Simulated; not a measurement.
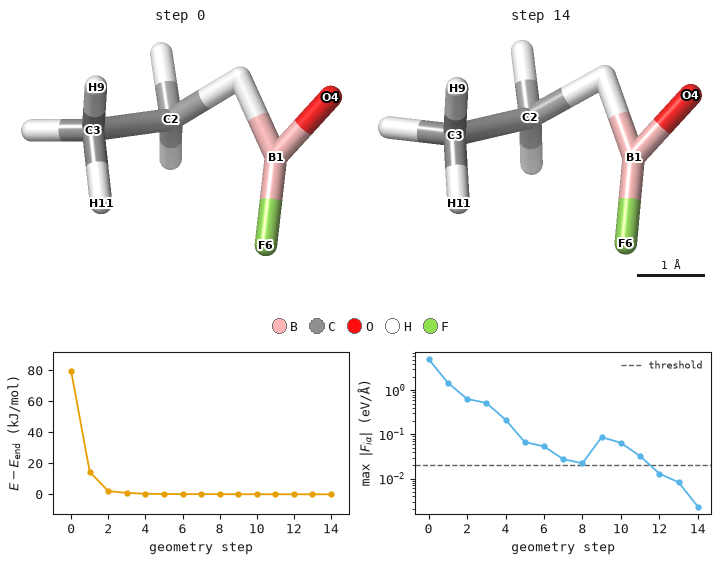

First and last geometry of a saddle-point search of C2H6BFO, with the history of the run. Style: stick. Shown from a free direction.

Method: RKS B3LYP-D4/def2-SVP.

Input
```yaml
crystal:
  periodic: [false, false, false]
  atoms:
    - {symbol: B, position_ang: [-0.412970, -0.180196, 1.478329]}
    - {symbol: C, position_ang: [0.619993, 0.107382, 0.002288]}
    - {symbol: C, position_ang: [-0.148911, -0.072832, -1.299575]}
    - {symbol: O, position_ang: [-0.644653, 0.833659, 2.160947]}
    - {symbol: H, position_ang: [0.034287, 0.908220, 0.870551]}
    - {symbol: F, position_ang: [-0.858525, -1.468944, 1.404888]}
    - {symbol: H, position_ang: [1.368278, -0.579994, 0.196823]}
    - {symbol: H, position_ang: [1.311046, 1.002468, -0.143239]}
    - {symbol: H, position_ang: [-0.895045, 0.678127, -1.466509]}
    - {symbol: H, position_ang: [0.344989, -0.228994, -2.134575]}
    - {symbol: H, position_ang: [-0.840660, -1.077152, -1.170858]}
basis:
  gaussian: {orbitals: def2-SVP}
hamiltonian: {xc: {name: B3LYP}, dispersion: d4}
saddle:
  f_tol: 0.02
  max_steps: 40
  mode_guess:
    - [-0.1584, 0.1303, 0.3429]
    - [0.0643, 0.1542, -0.0377]
    - [-0.0108, 0.0303, 0.0225]
    - [-0.2266, -0.0771, 0.3675]
    - [0.2106, -0.3885, -0.6059]
    - [0.0576, 0.0191, -0.0905]
    - [-0.0525, 0.0531, 0.0776]
    - [0.1160, 0.0495, -0.1144]
    - [-0.0048, 0.0126, -0.0141]
    - [-0.0024, -0.0044, 0.0229]
    - [0.0070, 0.0208, 0.0292]
```

Run as
```bash
dft run in.yaml --threads 4 --pin off --events-out ev --progress --plain --max-ram 9574MiB
```

> Read the history and describe the run.

It converged. The atom that moves furthest after the best rigid fit is H5 (0.15 Å). By element the largest moves are H 0.15 Å, C 0.10 Å, B 0.06 Å, O 0.06 Å, F 0.04 Å. Among the contacts that change: C3–H11 1.226 → 1.100 Å, C3–H10 0.983 → 1.101 Å, C2–H7 1.035 → 1.102 Å, B1–F6 1.366 → 1.327 Å. Bond angles that change, for instance: C2–C3–H10 119.4° → 111.3°, C3–C2–H5 114.2° → 122.1°, H7–C2–H8 96.2° → 103.8°. After 14 geometry steps the energy has fallen by 79.4 kJ/mol. Largest force component: 5.1 eV/Å at the start, 0.0023 eV/Å at the end. Cost: 2.1 min on 4 threads of Arm Neoverse V2 (shared host).
